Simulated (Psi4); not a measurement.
## F$_{2}$: excited-state calculation

F$_{2}$, SMILES FF, computed with TDDFT (N12-SX)/cc-pwCVTZ, RKS (Psi4 1.11).

The geometry comes from this level: PBE0-D4/def2-TZVP.

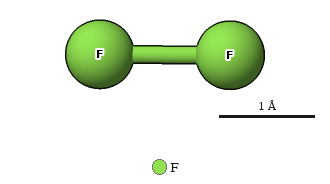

The structure as given in the input (ball-and-stick view, seen on its broad side). Bond lengths as drawn: F–F 1.38 Å.

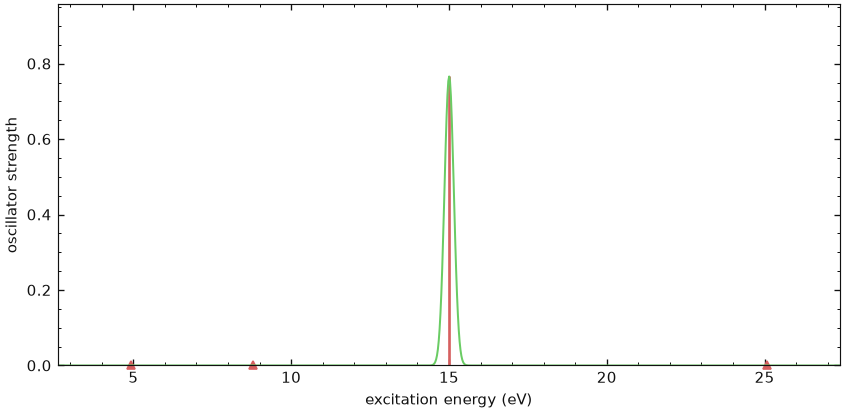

Computed excitations as sticks (degenerate states added up, dark ones marked on the axis), with a Gaussian envelope of 0.35 eV full width at half maximum, scaled to the tallest. Of the 6 states the lowest lies at 4.91 eV (f = 0.000); the strongest line is at 15.01 eV, or 83 nm (f = 0.766).

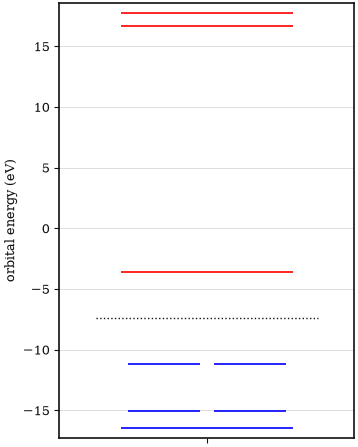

Orbital energies near the frontier; the dotted line parts filled from empty levels, and levels within 0.02 eV of each other stand side by side. Highest filled −11.18 eV, lowest empty −3.59 eV, 7.59 eV apart.

The input that produced these results follows, with the program's output.

Input (calc.py)
```python
import psi4

psi4.set_memory('1600 MB')
psi4.set_num_threads(1)
psi4.set_output_file('output.dat', False)

mol = psi4.geometry("""
0 1
F     -0.583900     0.212400    -0.295000
F      0.583900    -0.212400     0.295000
units angstrom
symmetry c1
""")

psi4.set_options(dict(basis='cc-pwCVTZ', scf_type='disk_df', save_jk=True))

from psi4.driver.procrouting.response.scf_response import tdscf_excitations
e_tot, wfn = psi4.energy("n12-sx", return_wfn=True)
states = tdscf_excitations(wfn, states=6, tda=False)
for k, s in enumerate(states, 1):
    print(f"root {k}: {s['EXCITATION ENERGY'] * 27.211386:.4f} eV  f = {s['OSCILLATOR STRENGTH (LEN)']:.4f}  {s['SYMMETRY']}")
print('E =', round(e_tot, 9))
for k, v in sorted(psi4.core.scalar_variables().items()):
    print(f'{k:45s} {v:18.10f}')
```

Launched with:
```bash
python calc.py
```

The program's output
```
Psi4 1.11 release

   => Loading Basis Set <=

    Name: CC-PWCVTZ
    Role: ORBITAL
    Keyword: BASIS

         ---------------------------------------------------------
                                   SCF
                              RKS Reference
                        1 Threads,   1525 MiB Core
         ---------------------------------------------------------

  ==> Geometry <==

    Molecular point group: c1
    Full point group: D_inf_h

    Geometry (in Angstrom), charge = 0, multiplicity = 1:

       Center              X                  Y                   Z               Mass
    ------------   -----------------  -----------------  -----------------  -----------------
         F           -0.687806637072     0.000000000000     0.000000000000    18.998403162730
         F            0.687806637072    -0.000000000000    -0.000000000000    18.998403162730

  Running in c1 symmetry.

  Rotational constants: A = ************  B =      0.93781  C =      0.93781 [cm^-1]
  Rotational constants: A = ************  B =  28114.95415  C =  28114.95415 [MHz]
  Nuclear repulsion =   31.159450748216873

  Charge       = 0
  Multiplicity = 1
  Electrons    = 18
  Nalpha       = 9
  Nbeta        = 9

  ==> Algorithm <==

  SCF Algorithm Type is DISK_DF.
  DIIS enabled.
  MOM disabled.
  Fractional occupation disabled.
  Guess Type is SAD.
  Energy threshold   = 1.00e-06
  Density threshold  = 1.00e-06
  Integral threshold = 1.00e-12

  ==> Primary Basis <==

  Basis Set: CC-PWCVTZ
    Blend: CC-PWCVTZ
    Number of shells: 30
    Number of basis functions: 86
    Number of Cartesian functions: 98
    Spherical Harmonics?: true
    Max angular momentum: 3

  ==> DFT Potential <==

   => LibXC <=

    Version 7.1.2

   => Composite Functional: N12-SX <=

   N12-SX Hybrid nonseparable GGA Exchange-Correlation Functional

    Deriv               =              1
    GGA                 =           TRUE
    Meta                =          FALSE

    Exchange Hybrid     =           TRUE
    MP2 Hybrid          =          FALSE

   => Exchange Functionals <=

    1.0000   XC_HYB_GGA_X_N12_SX [omega = 0.1100]

   => Exact (HF) Exchange <=

    -0.2500            HF,LR [omega = 0.1100]
    0.2500               HF

   => Correlation Functionals <=

    1.0000   XC_GGA_C_N12_SX

   => LibXC Density Thresholds  <==

    XC_GGA_C_N12_SX:  1.00E-14
    XC_HYB_GGA_X_N12_SX:  1.00E-14

   => Molecular Quadrature <=

    Radial Scheme          =       TREUTLER
    Pruning Scheme         =           NONE
    Nuclear Scheme         =       TREUTLER

    Blocking Scheme        =         OCTREE
    BS radius alpha        =              1
    Pruning alpha          =              1
    Radial Points          =             75
    Spherical Points       =            302
    Total Points           =          42986
    Total Blocks           =            388
    Max Points             =            256
    Max Functions          =             82
    Weights Tolerance      =       1.00E-15

   => Loading Basis Set <=

    Name: (CC-PWCVTZ AUX)
    Role: JKFIT
    Keyword: DF_BASIS_SCF

  ==> Integral Setup <==

  ==> DiskDFJK: Density-Fitted J/K Matrices <==

    J tasked:                  Yes
    K tasked:                  Yes
    wK tasked:                 Yes
    Omega:               1.100E-01
    Integrals threads:           1
    Memory [MiB]:             1059
    Algorithm:                Core
    Integral Cache:           NONE
    Schwarz Cutoff:          1E-12
    Fitting Condition:       1E-10

   => Auxiliary Basis Set <=

  Basis Set: (CC-PWCVTZ AUX)
    Blend: CC-PVTZ-JKFIT
    Number of shells: 50
    Number of basis functions: 158
    Number of Cartesian functions: 192
    Spherical Harmonics?: true
    Max angular momentum: 4

  Cached 100.0% of DFT collocation blocks in 0.083 [GiB].

  Minimum eigenvalue in the overlap matrix is 8.2170707153E-03.
  Reciprocal condition number of the overlap matrix is 2.2712090811E-03.
    Using symmetric orthogonalization.

  ==> Pre-Iterations <==

  SCF Guess: Superposition of Atomic Densities via on-the-fly atomic UHF (no occupation information).

   -------------------------
    Irrep   Nso     Nmo
   -------------------------
     A         86      86
   -------------------------
    Total      86      86
   -------------------------

  ==> Iterations <==

                           Total Energy        Delta E     RMS |[F,P]|

   @DF-RKS iter SAD:  -199.24484060876952   -1.99245e+02   0.00000e+00
   @DF-RKS iter   1:  -199.51525016241956   -2.70410e-01   3.35622e-03 ADIIS/DIIS
   @DF-RKS iter   2:  -199.52452443612356   -9.27427e-03   2.18995e-03 ADIIS/DIIS
   @DF-RKS iter   3:  -199.53182484665999   -7.30041e-03   3.33165e-04 ADIIS/DIIS
   @DF-RKS iter   4:  -199.53201141007341   -1.86563e-04   7.66416e-05 DIIS
   @DF-RKS iter   5:  -199.53202173018144   -1.03201e-05   1.47349e-06 DIIS
   @DF-RKS iter   6:  -199.53202173303481   -2.85337e-09   1.32221e-07 DIIS
  Energy and wave function converged.

  ==> Post-Iterations <==

   Electrons on quadrature grid:
      Ntotal   =   17.9999977337 ; deviation = -2.266e-06

    Orbital Energies [Eh]
    ---------------------

    Doubly Occupied:

       1A    -24.851418     2A    -24.851338     3A     -1.351673
       4A     -1.078102     5A     -0.605157     6A     -0.551683
       7A     -0.551683     8A     -0.410735     9A     -0.410735

    Virtual:

      10A     -0.131788    11A      0.612918    12A      0.652490
      13A      0.652490    14A      0.705613    15A      0.785609
      16A      0.785609    17A      0.799150    18A      1.231111
      19A      1.597334    20A      1.597334    21A      1.789016
      22A      1.789020    23A      2.036551    24A      2.036557
      25A      2.095909    26A      2.525819    27A      2.525819
      28A      2.870779    29A      3.961616    30A      4.079854
      31A      4.079854    32A      4.270807    33A      4.270807
      34A      4.934234    35A      5.237543    36A      5.847150
      37A      6.376308    38A      6.376308    39A      6.522631
      40A      6.638321    41A      6.638328    42A      6.828492
      43A      6.828492    44A      6.864281    45A      6.864281
      46A      6.981357    47A      6.981358    48A      7.378347
      49A      7.378347    50A      7.954338    51A      8.160820
      52A      8.160871    53A      8.174546    54A      8.174546
      55A      8.321893    56A      8.321939    57A      8.864737
      58A      8.864737    59A      8.882197    60A      9.758474
      61A     22.523725    62A     22.529872    63A     22.529872
      64A     22.684395    65A     22.684395    66A     23.649565
      67A     26.152392    68A     26.912285    69A     38.339024
      70A     38.339024    71A     38.349706    72A     38.349760
      73A     38.425090    74A     38.425144    75A     38.581993
      76A     38.581993    77A     38.696428    78A     38.752268
      79A    111.781110    80A    111.791261    81A    111.791261
      82A    111.897405    83A    111.897405    84A    112.601794
      85A    130.813619    86A    131.548334

    Final Occupation by Irrep:
              A
    DOCC [     9 ]
    NA   [     9 ]
    NB   [     9 ]

  @DF-RKS Final Energy:  -199.53202173303481

   => Energetics <=

    Nuclear Repulsion Energy =             31.1594507482168730
    One-Electron Energy =                -340.6629412071882825
    Two-Electron Energy =                 126.0267405338254889
    DFT Exchange-Correlation Energy =     -16.0552718078889107
    Empirical Dispersion Energy =           0.0000000000000000
    VV10 Nonlocal Energy =                  0.0000000000000000
    Total Energy =                       -199.5320217330348100

Computation Completed

Properties will be evaluated at   0.000000,   0.000000,   0.000000 [a0]

Properties computed using the SCF density matrix

 Multipole Moments:

 ------------------------------------------------------------------------------------
     Multipole            Electronic (a.u.)      Nuclear  (a.u.)        Total (a.u.)
 ------------------------------------------------------------------------------------

 L = 1.  Multiply by 2.5417464519 to convert [e a0] to [Debye]
 Dipole X            :         -0.0000000            0.0000000           -0.0000000
 Dipole Y            :         -0.0000000            0.0000000           -0.0000000
 Dipole Z            :         -0.0000000            0.0000000           -0.0000000
 Magnitude           :                                                    0.0000000

 ------------------------------------------------------------------------------------

	total time  =          1 seconds =       0.02 minutes

******************************************************************************************
**********                               WARNING                                **********
**********       The names of excited state variables changed between 1.5       **********
**********     and 1.6. For a quick solution, remove the symmetry specifier     **********
**********   from the variable name. For full details, see 'Notes on Psivars'   **********
**********                        in the documentation.                         **********
******************************************************************************************

         ---------------------------------------------------------
                         TDSCF excitation energies
         ---------------------------------------------------------

  ==> Options <==

     Residual threshold  : 1.0000e-04
     Initial guess       : denominators
     Reference           : RHF
     Solver type         : RPA (Hamiltonian)

  ==> Requested Excitations <==

      6 singlet states with A symmetry

  ==> Seeking the lowest 6 singlet states with A symmetry

                        Generalized Hamiltonian Solver

  ==> Options <==

    Max number of iterations        = 60
    Eigenvector tolerance           = 1.0000e-04
    Max number of expansion vectors = 1200

  => Iterations <=
                              Max[D[value]]     Max[|R|]   # vectors
  HamiltonianSolver iter   1:   9.55249e-01  6.19032e-01     24
  HamiltonianSolver iter   2:   3.61733e-02  1.78977e-01     36
  HamiltonianSolver iter   3:   1.30138e-03  8.09835e-02     48
  HamiltonianSolver iter   4:   1.46780e-04  1.83301e-02     60
  HamiltonianSolver iter   5:   8.68284e-06  3.77951e-03     72
  HamiltonianSolver iter   6:   1.45091e-07  8.93961e-04     76
  HamiltonianSolver iter   7:   1.10082e-08  1.24160e-04     80
  HamiltonianSolver iter   8:   1.58390e-09  8.68089e-05     82      Converged

******************************************************************************************
**********                               WARNING                                **********
**********  Length-gauge rotatory strengths are **NOT** gauge-origin invariant  **********
******************************************************************************************

                                    Excitation Energy         Total Energy        Oscillator Strength             Rotatory Strength
     #   Sym: GS->ES (Trans)        au              eV              au          au (length)    au (velocity)    au (length)    au (velocity)
    ---- -------------------- --------------- --------------- --------------- --------------- --------------- --------------- ---------------
     1        A->A (1 A)       0.18046         4.91053        -199.35156       0.0000          0.0000          0.0000          0.0000
     2        A->A (1 A)       0.18046         4.91053        -199.35156       0.0000          0.0000          0.0000          0.0000
     3        A->A (1 A)       0.32295         8.78792        -199.20907       0.0000          0.0000          0.0000          0.0000
     4        A->A (1 A)       0.32295         8.78792        -199.20907       0.0000          0.0000          0.0000          0.0000
     5        A->A (1 A)       0.55145         15.00582       -198.98057       0.7661          0.7767          0.0000          0.0000
     6        A->A (1 A)       0.92150         25.07526       -198.61052       0.0000          0.0000         -0.0000         -0.0000

Contributing excitations and de-excitations
Only contributions with abs(coeff) > 1.00e-01 will be printed:

Excited State    1 (1 A):   0.18046 au   252.49 nm f = 0.0000
  Sums of squares: Xssq =  1.006475e+00; Yssq =  6.474684e-03; Xssq - Yssq =  1.000000e+00
      8a  ->  10a    -1.002303 (100.461%)

Excited State    2 (1 A):   0.18046 au   252.49 nm f = 0.0000
  Sums of squares: Xssq =  1.006475e+00; Yssq =  6.474684e-03; Xssq - Yssq =  1.000000e+00
      9a  ->  10a    -1.002303 (100.461%)

Excited State    3 (1 A):   0.32295 au   141.08 nm f = 0.0000
  Sums of squares: Xssq =  1.001819e+00; Yssq =  1.818721e-03; Xssq - Yssq =  1.000000e+00
      6a  ->  10a    -0.999701 (99.940%)

Excited State    4 (1 A):   0.32295 au   141.08 nm f = 0.0000
  Sums of squares: Xssq =  1.001819e+00; Yssq =  1.818721e-03; Xssq - Yssq =  1.000000e+00
      7a  ->  10a    -0.999701 (99.940%)

Excited State    5 (1 A):   0.55145 au   82.62 nm f = 0.7661
  Sums of squares: Xssq =  1.033607e+00; Yssq =  3.360707e-02; Xssq - Yssq =  1.000000e+00
      5a  ->  10a     0.981640 (96.362%)
      8a  ->  12a     0.157651 ( 2.485%)
      9a  ->  13a    -0.157651 ( 2.485%)
      5a  <-  10a    -0.160094 ( 2.563%)

Excited State    6 (1 A):   0.92150 au   49.44 nm f = 0.0000
  Sums of squares: Xssq =  1.004541e+00; Yssq =  4.540510e-03; Xssq - Yssq =  1.000000e+00
      4a  ->  10a    -0.988452 (97.704%)

******************************************************************************************
**********                               WARNING                                **********
**********       The names of excited state variables changed between 1.5       **********
**********     and 1.6. For a quick solution, remove the symmetry specifier     **********
**********   from the variable name. For full details, see 'Notes on Psivars'   **********
**********                        in the documentation.                         **********
******************************************************************************************
```

Standard output
```
root 1: 4.9105 eV  f = 0.0000  A
root 2: 4.9105 eV  f = 0.0000  A
root 3: 8.7879 eV  f = 0.0000  A
root 4: 8.7879 eV  f = 0.0000  A
root 5: 15.0058 eV  f = 0.7661  A
root 6: 25.0753 eV  f = 0.0000  A
E = -199.532021733
CURRENT ENERGY                                   -199.5320217330
CURRENT REFERENCE ENERGY                         -199.5320217330
DD SOLVATION ENERGY                                 0.0000000000
DFT FUNCTIONAL TOTAL ENERGY                      -199.5320217330
DFT TOTAL ENERGY                                 -199.5320217330
DFT VV10 ENERGY                                     0.0000000000
DFT XC ENERGY                                     -16.0552718079
GRID ELECTRONS ALPHA                                8.9999988668
GRID ELECTRONS BETA                                 8.9999988668
GRID ELECTRONS TOTAL                               17.9999977337
NUCLEAR REPULSION ENERGY                           31.1594507482
ONE-ELECTRON ENERGY                              -340.6629412072
PCM POLARIZATION ENERGY                             0.0000000000
PE ENERGY                                           0.0000000000
SCF ITERATION ENERGY                             -199.5320217330
SCF ITERATIONS                                      6.0000000000
SCF TOTAL ENERGY                                 -199.5320217330
TWO-ELECTRON ENERGY                               126.0267405338
XC GRID RADIAL POINTS                              75.0000000000
XC GRID SPHERICAL POINTS                          302.0000000000
XC GRID TOTAL POINTS                            42986.0000000000
```

Summary

- outcome: converged
- total energy: −199.532022 hartree
- basis functions: 86
- HOMO: −11.18 eV
- LUMO: −3.59 eV
- dipole moment: 0.00 D
- lowest excitation: 4.91 eV
- hardware: 1 thread of INTEL XEON PLATINUM @ 2.30GHz (Emerald Rapids), 24 GiB of memory available, shared host
- wall time: 5.7 s
- peak memory: 0.33 GiB
